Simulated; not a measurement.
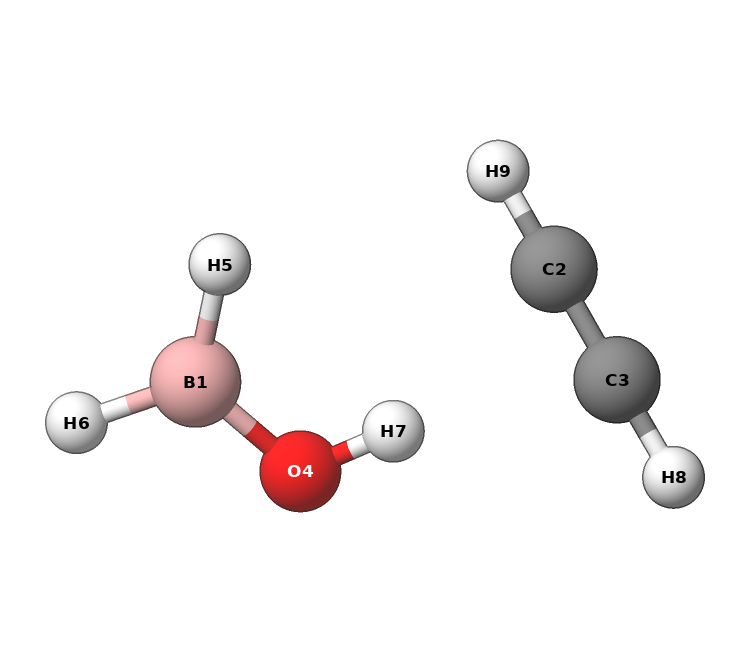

Computed geometry: PBE-D4/def2-SVP optimisation. No frequency run is at hand to confirm it as a minimum.

What are the angles O4–B1–H5, O4–B1–H6, C3–C2–H9, C2–C3–H8, B1–O4–H7?

```
   angle  degrees
O4–B1–H5    121.0
O4–B1–H6    117.1
C3–C2–H9    179.7
C2–C3–H8    179.6
B1–O4–H7    112.5
```

Time and hardware: the calculation behind this (9 atoms in its input) took 42 s of wall time on 2 threads of Arm Neoverse V1. The host was shared with other jobs. The program was a development build.
